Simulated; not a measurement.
C$_{2}$H$_{2}$F$_{3}$NO

Input file:

```
crystal:
  periodic: [false, false, false]
  atoms:
    - { symbol: H, position_ang: [-1.21042, -1.759611, -0.605115] }
    - { symbol: O, position_ang: [-0.739852, -0.81113, 1.430341] }
    - { symbol: C, position_ang: [-0.322567, -0.375598, 0.387722] }
    - { symbol: C, position_ang: [0.594045, 0.859297, 0.333617] }
    - { symbol: F, position_ang: [0.766596, 1.279265, -0.928552] }
    - { symbol: F, position_ang: [1.788811, 0.563876, 0.832576] }
    - { symbol: F, position_ang: [0.07455, 1.854241, 1.033639] }
    - { symbol: "N", position_ang: [-0.605304, -0.965455, -0.781473] }
    - { symbol: H, position_ang: [-0.345961, -0.644884, -1.702555] }
basis:
  gaussian: { orbitals: def2-SVP }
hamiltonian:
  xc: pbe0
relax:
  f_tol: 0.03
  max_steps: 50
output:
  orbitals: {}
```

Run with:

```sh
dft run input.yaml --threads 2 --pin off --max-ram 3072MiB --backend cpu --events-out ev --progress --plain --runs-dir out
```

The fields are those of the run's last geometry, not of the input's.

Level of theory: RKS PBE0/def2-SVP.

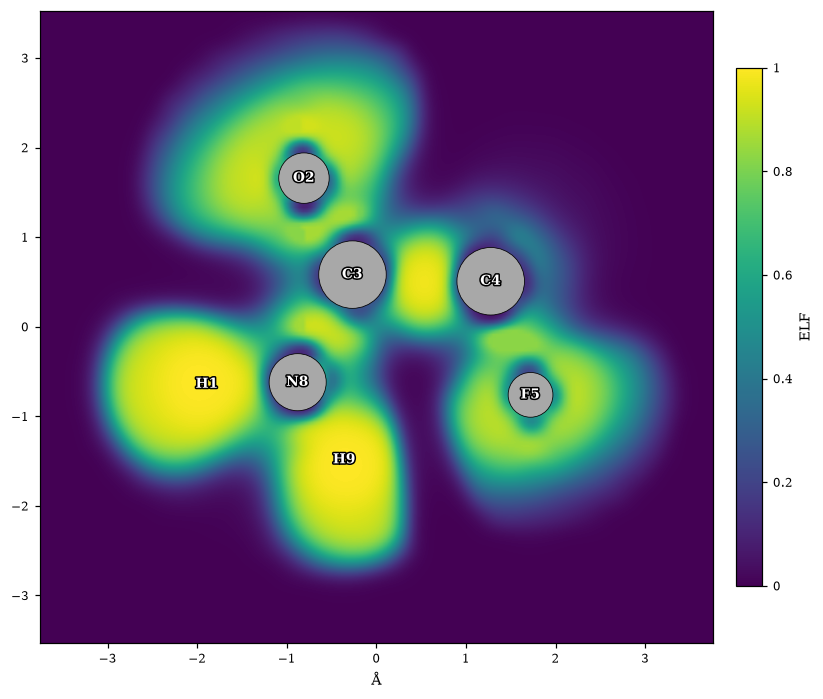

Figure 1. ELF on the plane of atoms H1, N8 and H9. Grey discs cover the atomic cores.

Q: What do the fields say about this system?

A: Atoms in the plane: H, O, C, F and N. C–O (1.21 Å): the ELF peaks at about 0.85 between the atoms (a multiple bond). C–F (1.34 Å): the ELF peaks at about 0.85 between the atoms: a shared but strongly polarised pair. C–N (1.35 Å): the ELF peaks at about 0.90 between the atoms: a covalent bond. C–C (1.54 Å): the ELF peaks at about 1 between the atoms: localised, covalent bonding. N–H (1.01 Å): the ELF climbs to about 1 towards the hydrogen, as it does in any bond to H; an ordinary covalent bond to hydrogen. The ELF also peaks beside F5 and O2, away from the bonds: lone-pair regions.

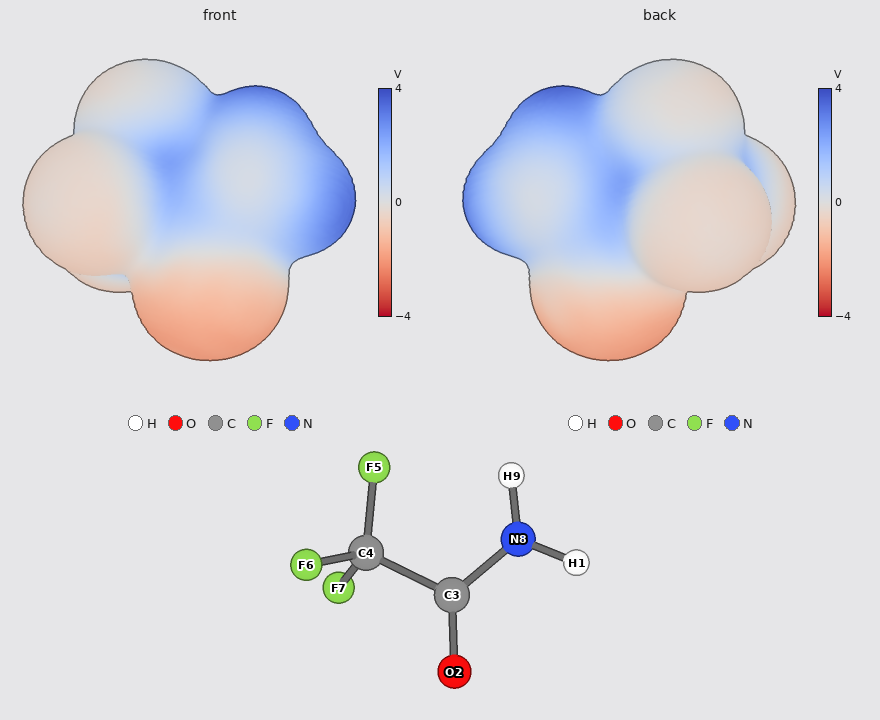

Figure 2. The molecular electrostatic potential painted on the density surface at 0.004 e/bohr³, seen from the front and from behind; the colour scale runs from red (negative) to blue (positive). The bare structure is drawn below in the same view.

Q: Where is the surface potential most negative and most positive?

A: The most negative region (about −1.9 V) lies over O2, the most positive (about +3.3 V) over H1 and H9. O2 is a likely acceptor of a hydrogen bond.

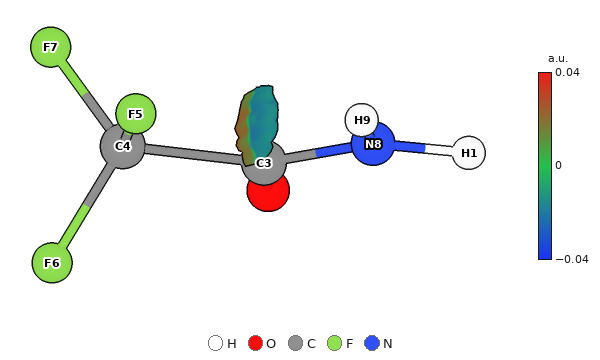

Figure 3. Non-covalent interaction (NCI) plot: the surface where the reduced density gradient is 0.6, for densities under 0.05 a.u., coloured by sign(λ₂)ρ; seen from one side.

Q: Which non-covalent interactions does the plot reveal?

A: H9···F5 (2.2 Å): a hydrogen bond (blue, attractive).

The PBE0/def2-SVP relaxation behind this (9 atoms in its input) took 38 s on 2 threads of Intel Xeon Platinum 8259CL (Skylake/Cascade Lake), with a peak memory of 0.26 GiB. The host was shared, so the time is rough. The program was a development build.
